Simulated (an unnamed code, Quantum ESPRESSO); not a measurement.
# Ir(100) under a row of overlayers, part 4 of 9

Which overlayers raise and which lower the work function of Ir(100), and does electronegativity predict it?

Quantum ESPRESSO 7.5; plane-wave DFT, LDA, GBRV ultrasoft pseudopotentials; geometry by the unnamed code with PAW datasets.

So far. Step 4 (Projected density of states, clean face): The atomic orbitals miss 0.1 % of the occupied states; for empty states the projections can miss much more. Step 5 (Geometry from the unnamed code, C overlayer): The relaxation lowers the energy by 54 meV an atom. Held were the atoms numbered 1, 2 and 3; the forces quoted are those on the free ones.

### 6. SCF with pw.x, C overlayer

Level of this step: plane-wave DFT, LDA, GBRV ultrasoft pseudopotentials (Quantum ESPRESSO 7.5).

The input, C.esm.in:

```
&control
  prefix = 'C.esm'
  outdir = './out'
  pseudo_dir = './pseudo'
  calculation = 'scf'
  tprnfor = .true.
/
&system
  ibrav = 0
  nat = 6
  ntyp = 2
  ecutwfc = 40
  ecutrho = 200
  occupations = 'smearing'
  smearing = 'mv'
  degauss = 0.02
  assume_isolated = 'esm'
  esm_bc = 'bc1'
/
&electrons
  conv_thr = 1e-07
  mixing_beta = 0.4
  electron_maxstep = 120
  mixing_mode = 'local-TF'
/
ATOMIC_SPECIES
  Ir  192.2170  ir_lda_v1.2.uspp.F.UPF
  C   12.0110  c_lda_v1.2.uspp.F.UPF
CELL_PARAMETERS angstrom
  2.71529003980000 0.00000000000000 0.00000000000000
  0.00000000000000 2.71529003980000 0.00000000000000
  0.00000000000000 0.00000000000000 26.68000000000000
ATOMIC_POSITIONS crystal
  Ir  0.000000000000 0.000000000000 -0.164327111844
  Ir  0.500000000000 0.500000000000 -0.092363093844
  Ir  0.000000000000 0.000000000000 -0.020399075844
  Ir  0.500000000000 0.500000000000 0.051339599766
  Ir  0.000000000000 0.000000000000 0.133662525863
  C   0.500000000000 0.500000000000 0.164327111844
K_POINTS automatic
  10 10 1 0 0 0
```

Command:

```
$ OMP_NUM_THREADS=1 mpirun -n 4 pw.x -nk 4 -in C.esm.in > C.esm.out
```

What it wrote:

```text
[banner, memory and clock lines left out]
Program PWSCF v.7.5 starts

          URL

     Message from routine setup:
     using ibrav=0 with symmetry is DISCOURAGED, use correct ibrav instead

     G-vector sticks info

     bravais-lattice index     =            0
     lattice parameter (alat)  =       5.1312  a.u.
     unit-cell volume          =    1327.4399 (a.u.)^3
     number of atoms/cell      =            6
     number of atomic types    =            2
     number of electrons       =        79.00
     number of Kohn-Sham states=           48
     kinetic-energy cutoff     =      40.0000  Ry
     charge density cutoff     =     200.0000  Ry
     scf convergence threshold =      1.0E-07
     mixing beta               =       0.4000
     number of iterations used =            8  local-TF  mixing
     Exchange-correlation= SLA  PZ   NOGX NOGC
                           (   1   1   0   0   0   0   0)

     Effective Screening Medium Method
     Boundary Conditions: Vacuum-Slab-Vacuum
     total charge in unit cell        =   0.0000
     grid points for fit at edges     =        4

     celldm(1)=   5.131155  celldm(2)=   0.000000  celldm(3)=   0.000000
     celldm(4)=   0.000000  celldm(5)=   0.000000  celldm(6)=   0.000000

     crystal axes: (cart. coord. in units of alat)
               a(1) = (   1.000000   0.000000   0.000000 )
               a(2) = (   0.000000   1.000000   0.000000 )
               a(3) = (   0.000000   0.000000   9.825838 )

     reciprocal axes: (cart. coord. in units 2 pi/alat)
               b(1) = (  1.000000  0.000000  0.000000 )
               b(2) = (  0.000000  1.000000  0.000000 )
               b(3) = (  0.000000  0.000000  0.101772 )

     PseudoPot. # 1 for Ir read from file:
     ./pseudo/ir_lda_v1.2.uspp.F.UPF
     Pseudo is Ultrasoft + core correction, Zval = 15.0
     Generated by new atomic code, or converted to UPF format
     Using radial grid of  983 points,  7 beta functions with:
                l(1) =   0
                l(2) =   0
                l(3) =   1
                l(4) =   1
                l(5) =   1
                l(6) =   2
                l(7) =   2
     Q(r) pseudized with  8 coefficients,  rinner =    1.400   1.400   1.400
                                                       1.400   1.400

     PseudoPot. # 2 for C  read from file:
     ./pseudo/c_lda_v1.2.uspp.F.UPF
     Pseudo is Ultrasoft + core correction, Zval =  4.0
     Generated by new atomic code, or converted to UPF format
     Using radial grid of  721 points,  4 beta functions with:
                l(1) =   0
                l(2) =   0
                l(3) =   1
                l(4) =   1
     Q(r) pseudized with  8 coefficients,  rinner =    1.100   1.100   1.100

     atomic species   valence    mass     pseudopotential
     Ir               15.00   192.21700     Ir( 1.00)
     C                 4.00    12.01100     C ( 1.00)

      8 Sym. Ops. (no inversion) found

   Cartesian axes

     site n.     atom                  positions (alat units)
         1        Ir     tau(   1) = (   0.0000000   0.0000000  -1.6146516  )
         2        Ir     tau(   2) = (   0.5000000   0.5000000  -0.9075448  )
         3        Ir     tau(   3) = (   0.0000000   0.0000000  -0.2004380  )
         4        Ir     tau(   4) = (   0.5000000   0.5000000   0.5044546  )
         5        Ir     tau(   5) = (   0.0000000   0.0000000   1.3133463  )
         6        C      tau(   6) = (   0.5000000   0.5000000   1.6146516  )

     number of k points=    21  Marzari-Vanderbilt smearing, width (Ry)=  0.0200
                       cart. coord. in units 2pi/alat
        k(    1) = (   0.0000000   0.0000000   0.0000000), wk =   0.0200000
        k(    2) = (   0.0000000   0.1000000   0.0000000), wk =   0.0800000
        k(    3) = (   0.0000000   0.2000000   0.0000000), wk =   0.0800000
        k(    4) = (   0.0000000   0.3000000   0.0000000), wk =   0.0800000
        k(    5) = (   0.0000000   0.4000000   0.0000000), wk =   0.0800000
        k(    6) = (   0.0000000  -0.5000000   0.0000000), wk =   0.0400000
        k(    7) = (   0.1000000   0.1000000   0.0000000), wk =   0.0800000
        k(    8) = (   0.1000000   0.2000000   0.0000000), wk =   0.1600000
        k(    9) = (   0.1000000   0.3000000   0.0000000), wk =   0.1600000
        k(   10) = (   0.1000000   0.4000000   0.0000000), wk =   0.1600000
        k(   11) = (   0.1000000  -0.5000000   0.0000000), wk =   0.0800000
        k(   12) = (   0.2000000   0.2000000   0.0000000), wk =   0.0800000
        k(   13) = (   0.2000000   0.3000000   0.0000000), wk =   0.1600000
        k(   14) = (   0.2000000   0.4000000   0.0000000), wk =   0.1600000
        k(   15) = (   0.2000000  -0.5000000   0.0000000), wk =   0.0800000
        k(   16) = (   0.3000000   0.3000000   0.0000000), wk =   0.0800000
        k(   17) = (   0.3000000   0.4000000   0.0000000), wk =   0.1600000
        k(   18) = (   0.3000000  -0.5000000   0.0000000), wk =   0.0800000
        k(   19) = (   0.4000000   0.4000000   0.0000000), wk =   0.0800000
        k(   20) = (   0.4000000  -0.5000000   0.0000000), wk =   0.0800000
        k(   21) = (  -0.5000000  -0.5000000   0.0000000), wk =   0.0200000

     Dense  grid:    63583 G-vectors     FFT dimensions: (  24,  24, 240)

     Smooth grid:    45511 G-vectors     FFT dimensions: (  24,  24, 216)

     Initial potential from superposition of free atoms

     starting charge      76.4998, renormalised to      79.0000

     negative rho (up, down):  1.787E+00 0.000E+00
     Starting wfcs are   64 randomized atomic wfcs

     Self-consistent Calculation

     iteration #  1     ecut=    40.00 Ry     beta= 0.40
     Davidson diagonalization with overlap
     c_bands:  2 eigenvalues not converged
     c_bands:  2 eigenvalues not converged
     ethr =  1.00E-02,  avg # of iterations =  8.6

     negative rho (up, down):  1.666E+00 0.000E+00

     total energy              =    -918.97468868 Ry
     estimated scf accuracy    <     225.33252463 Ry

     iteration #  2     ecut=    40.00 Ry     beta= 0.40
     Davidson diagonalization with overlap
     ethr =  1.00E-02,  avg # of iterations =  1.0

     negative rho (up, down):  1.531E+00 0.000E+00

     total energy              =    -919.75849834 Ry
     estimated scf accuracy    <      14.01314093 Ry

     iteration #  3     ecut=    40.00 Ry     beta= 0.40
     Davidson diagonalization with overlap
     ethr =  1.00E-02,  avg # of iterations =  1.5

     negative rho (up, down):  1.493E+00 0.000E+00

[...]
-6.0800  -5.7560  -5.3781  -5.0249  -4.9180  -3.8257  -1.7397  -1.3864

          k = 0.1000 0.4000 0.0000 (  5672 PWs)   bands (ev):

   -56.6924 -56.2883 -56.0171 -56.0019 -55.9427 -55.6953 -55.6133 -55.5338
   -55.4346 -55.3715 -55.2313 -55.0920 -55.0177 -54.7134 -54.6911 -17.7044
   -14.3558 -13.4579 -13.3282 -12.7364 -11.9781 -11.7394 -11.0397 -10.7484
   -10.5788 -10.1827  -9.9102  -9.7637  -9.6535  -9.2955  -9.2099  -9.0167
    -8.9082  -8.1331  -8.0396  -7.5495  -6.9789  -6.3855  -6.2182  -5.7625
    -5.6524  -5.5033  -5.3243  -5.0100  -4.7558  -3.4070  -1.4391  -1.2000

          k = 0.1000-0.5000 0.0000 (  5684 PWs)   bands (ev):

   -56.7345 -56.2839 -56.0431 -56.0106 -55.9677 -55.7023 -55.6150 -55.5353
   -55.4311 -55.3970 -55.2343 -55.0902 -55.0500 -54.7119 -54.6886 -17.2761
   -14.7100 -13.4422 -13.2678 -12.8826 -11.8676 -11.8504 -10.7426 -10.7379
   -10.4504 -10.4420  -9.9605  -9.8649  -9.4726  -9.4161  -9.2141  -8.9119
    -8.7202  -8.0232  -8.0090  -7.0524  -6.8729  -6.2724  -6.0131  -5.8933
    -5.4802  -5.4529  -5.1628  -3.8147  -3.5944  -3.1009  -3.0940  -1.2286

          k = 0.2000 0.2000 0.0000 (  5655 PWs)   bands (ev):

   -56.4336 -56.4231 -56.0250 -55.8831 -55.7719 -55.7292 -55.5865 -55.5235
   -55.4931 -55.2338 -55.1993 -55.1848 -54.8072 -54.8045 -54.7172 -18.9238
   -14.3298 -13.0959 -12.3200 -12.1536 -11.9140 -11.7209 -11.5003 -11.2988
   -11.1171 -10.9043 -10.7977 -10.3854 -10.2038  -9.2645  -8.9371  -8.7730
    -8.7033  -8.4162  -8.1121  -8.0499  -7.7945  -7.4676  -6.9548  -6.5803
    -6.4233  -5.6938  -5.1262  -4.8487  -4.0123  -2.9550  -2.9202  -1.7876

          k = 0.2000 0.3000 0.0000 (  5667 PWs)   bands (ev):

   -56.5671 -56.4124 -56.0095 -55.8913 -55.8640 -55.7294 -55.6516 -55.5507
   -55.5061 -55.3056 -55.2290 -55.1883 -54.9225 -54.7976 -54.7117 -18.3182
   -13.5174 -12.9978 -12.7663 -12.2898 -11.8666 -11.6388 -11.3408 -11.2197
   -10.8198 -10.7053 -10.5759 -10.3292 -10.0684  -9.5200  -9.2015  -8.5876
    -8.3784  -8.3309  -7.9275  -7.6636  -7.4336  -7.0933  -6.9299  -6.2991
    -6.0785  -5.5830  -5.1965  -4.8709  -3.8415  -3.0317  -2.0522  -0.9640

          k = 0.2000 0.4000 0.0000 (  5683 PWs)   bands (ev):

   -56.6773 -56.3999 -55.9991 -55.9816 -55.9122 -55.7306 -55.6479 -55.5724
   -55.5207 -55.3764 -55.2347 -55.1867 -55.0122 -54.7911 -54.7081 -17.8124
   -13.5629 -13.3132 -12.8418 -12.5506 -11.9778 -11.8274 -11.4900 -10.9962
   -10.6406 -10.4681 -10.0928  -9.9889  -9.8514  -9.4459  -9.1772  -8.7096
    -8.4176  -8.0676  -7.8559  -7.1805  -6.7288  -6.3715  -6.0438  -5.8519
    -5.4616  -5.3174  -4.8666  -4.6223  -3.8960  -2.2873  -1.6087  -0.3889

          k = 0.2000-0.5000 0.0000 (  5682 PWs)   bands (ev):

   -56.7190 -56.3950 -56.0196 -55.9943 -55.9396 -55.7337 -55.6188 -55.5994
   -55.5221 -55.4023 -55.2370 -55.1859 -55.0450 -54.7886 -54.7069 -17.6116
   -13.7885 -13.4503 -12.7395 -12.6823 -12.0393 -11.9380 -11.5080 -10.9409
   -10.6603 -10.2352 -10.1331  -9.9181  -9.5101  -9.5050  -9.0783  -8.7803
    -8.4163  -8.0008  -7.7141  -6.7557  -6.6772  -6.3526  -5.8191  -5.4266
    -5.2127  -5.1158  -5.0078  -2.8677  -2.7618  -2.1022  -2.0694  -1.6607

          k = 0.3000 0.3000 0.0000 (  5683 PWs)   bands (ev):

   -56.5546 -56.5446 -55.9931 -55.8825 -55.8585 -55.8154 -55.6644 -55.6330
   -55.5251 -55.3089 -55.3052 -55.2248 -54.9156 -54.9152 -54.7069 -18.1309
   -13.2052 -12.8998 -12.4061 -12.0881 -11.9234 -11.8926 -11.7622 -11.5210
   -10.9578 -10.8669 -10.2417 -10.2312  -9.8549  -9.7672  -8.8698  -7.9279
    -7.6313  -7.5889  -7.4534  -7.3099  -7.1124  -6.9640  -6.6996  -6.2978
    -6.1258  -5.6292  -5.1393  -4.0638  -3.0375  -2.3327  -2.2523  -0.3867

          k = 0.3000 0.4000 0.0000 (  5687 PWs)   bands (ev):

   -56.6587 -56.5355 -55.9806 -55.9614 -55.9006 -55.7967 -55.6649 -55.6564
   -55.5540 -55.3858 -55.3076 -55.2310 -55.0070 -54.9101 -54.7035 -18.0729
   -13.3731 -12.8625 -12.6686 -12.4161 -12.3235 -12.2407 -11.7200 -11.4220
   -11.0510 -10.7890 -10.2112  -9.8962  -9.2801  -9.1297  -8.4403  -7.8300
    -7.4769  -7.3213  -7.1419  -6.6163  -6.5858  -6.4942  -6.2070  -5.5290
    -5.4018  -5.1326  -4.6491  -3.7805  -2.8976  -1.7104  -1.1340   0.3985

          k = 0.3000-0.5000 0.0000 (  5708 PWs)   bands (ev):

   -56.6999 -56.5302 -55.9979 -55.9761 -55.9245 -55.7891 -55.6697 -55.6350
   -55.5790 -55.4135 -55.3076 -55.2334 -55.0409 -54.9081 -54.7022 -18.0720
   -13.4276 -12.9541 -12.6540 -12.6107 -12.4492 -12.4453 -11.8339 -11.4521
   -11.0950 -10.8143  -9.8223  -9.7748  -9.0101  -8.8287  -8.3373  -7.9123
    -7.4080  -7.2390  -7.1658  -6.7824  -6.3426  -6.1076  -5.6120  -5.0823
    -4.9638  -4.9498  -4.6245  -2.3288  -2.2601  -1.4682  -0.7773  -0.5480

          k = 0.4000 0.4000 0.0000 (  5692 PWs)   bands (ev):

   -56.6454 -56.6417 -55.9690 -55.9620 -55.9615 -55.7871 -55.7210 -55.6640
   -55.5732 -55.3962 -55.3906 -55.2348 -55.0041 -55.0030 -54.6998 -18.3411
   -13.3017 -13.0343 -12.9422 -12.8473 -12.5542 -12.4417 -11.9101 -11.3607
   -11.2594 -11.0772  -9.9945  -9.4893  -8.5963  -8.1352  -7.9603  -7.8500
    -6.8902  -6.7180  -6.1618  -6.0088  -5.9931  -5.9440  -5.6397  -5.3874
    -5.1069  -4.6879  -4.0088  -3.7762  -1.7475  -1.1292  -0.0640  -0.0259

          k = 0.4000-0.5000 0.0000 (  5712 PWs)   bands (ev):

   -56.6844 -56.6378 -55.9956 -55.9731 -55.9605 -55.7775 -55.7340 -55.6582
   -55.5874 -55.4246 -55.3961 -55.2361 -55.0385 -55.0024 -54.6984 -18.4508
   -13.3043 -13.1477 -13.0470 -13.0061 -12.6036 -12.6029 -12.0844 -11.4284
   -11.3193 -11.1105  -9.4944  -9.4940  -8.2638  -8.0863  -7.7587  -7.6603
    -6.8273  -6.6907  -5.8660  -5.8382  -5.7311  -5.5205  -5.3153  -4.7554
    -4.6726  -4.6254  -4.2762  -2.0680  -2.0233  -0.8613   0.2212   0.3757

          k =-0.5000-0.5000 0.0000 (  5720 PWs)   bands (ev):

   -56.6786 -56.6786 -56.0013 -56.0013 -55.9562 -55.7545 -55.7545 -55.6740
   -55.5881 -55.4291 -55.4291 -55.2368 -55.0377 -55.0377 -54.6970 -18.5938
   -13.3143 -13.3003 -13.1649 -13.1649 -12.6406 -12.6406 -12.3295 -11.6167
   -11.1623 -11.1623  -9.2541  -9.2541  -8.5504  -7.9078  -7.1985  -7.1985
    -6.7514  -6.6798  -5.5873  -5.4700  -5.3979  -4.9934  -4.9934  -4.5842
    -4.4672  -4.1576  -3.7072  -2.0874  -2.0874  -0.4957   0.9036   0.9499

     the Fermi energy is    -5.9944 ev

!    total energy              =    -920.57980526 Ry
     estimated scf accuracy    <       0.00000009 Ry
     smearing contrib. (-TS)   =      -0.00030085 Ry
     internal energy E=F+TS    =    -920.57950440 Ry

     The total energy is F=E-TS. E is the sum of the following terms:
     one-electron contribution =   19132.10593792 Ry
     hartree contribution      =   -9579.47286290 Ry
     xc contribution           =    -254.53467610 Ry
     ewald contribution        =  -10218.67790332 Ry

     convergence has been achieved in  35 iterations

     negative rho (up, down):  1.524E+00 0.000E+00

     Forces acting on atoms (cartesian axes, Ry/au):

     atom    1 type  1   force =     0.00000000    0.00000000    0.05065069
     atom    2 type  1   force =     0.00000000    0.00000000   -0.03285246
     atom    3 type  1   force =     0.00000000    0.00000000    0.01215978
     atom    4 type  1   force =     0.00000000    0.00000000   -0.00743054
     atom    5 type  1   force =     0.00000000    0.00000000    0.00196075
     atom    6 type  2   force =     0.00000000    0.00000000   -0.02451577

     Total force =     0.066729     Total SCF correction =     0.002507

     XML data file, charge density, pseudopotentials, collected wavefunctions

Note: The following floating-point exceptions are signalling: IEEE_DIVIDE_BY_ZERO IEEE_UNDERFLOW_FLAG IEEE_DENORMAL
Note: The following floating-point exceptions are signalling: IEEE_DIVIDE_BY_ZERO IEEE_UNDERFLOW_FLAG IEEE_DENORMAL
Note: The following floating-point exceptions are signalling: IEEE_DIVIDE_BY_ZERO IEEE_UNDERFLOW_FLAG IEEE_DENORMAL
Note: The following floating-point exceptions are signalling: IEEE_DIVIDE_BY_ZERO IEEE_UNDERFLOW_FLAG IEEE_DENORMAL
```

Read from the output:

- free energy: -12525.1263 eV
- Fermi energy: -5.994 eV
- vacuum line at the lower end of the cell, over the Fermi level: 5.901 eV
- vacuum line at the upper end of the cell, over the Fermi level: 6.088 eV

The potential energy, planar mean oscillates, so the rows of the table below give means over windows of 2 Å about each position, cut where the curve ends. Its maxima inside the range that stand out by 2 % of the span (Å: eV): -3.5: -3.52, -1.6: -4.06, 0.4: -3.92, 2.5: -1.32. Its minima: -4.3: -22.0, -2.5: -22.6, -0.6: -22.8, 1.3: -22.4, 3.7: -25.2.

Electrostatic potential energy of an electron; zero at the Fermi level. Table of potential energy, planar mean by z; means over each step:

| z (Å) | potential energy, planar mean (eV) |
| --- | --- |
| -12.34 | 5.90 |
| -10.34 | 5.90 |
| -8.34 | 5.90 |
| -6.34 | 4.92 |
| -4.34 | -12.3 |
| -2.34 | -13.4 |
| -0.34 | -13.6 |
| 1.66 | -12.4 |
| 3.66 | -17.2 |
| 5.66 | 3.85 |
| 7.66 | 6.08 |
| 9.66 | 6.09 |
| 11.66 | 6.09 |

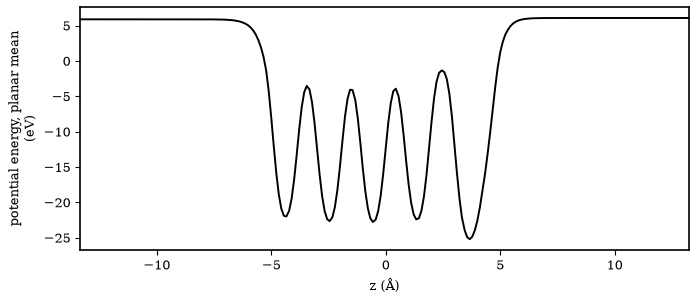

Potential energy, planar mean against z.

The covered face stands at 6.09 eV against 5.92 eV when clean.

Inside the slab this potential holds the local part of the pseudopotentials, which can be repulsive at the nuclei; only its value in the vacuum has a meaning of its own.

(Part 4 of 9 ends here.)

[Logs are printed without paths, hosts, clocks, repeated set-up lines and the standing remarks that a program may print on its own settings, such as how far it seeks lower states.]

[Hosts, paths, dates, database ids (printed as entryN), source tags and the programs' standing remarks are cut or masked in the printed files.]

[Maps of the electrostatic potential energy from the unnamed code leave out the sawtooth potential of an applied field or a dipole correction, so their vacuum need not be flat; planar profiles and work functions include it.]
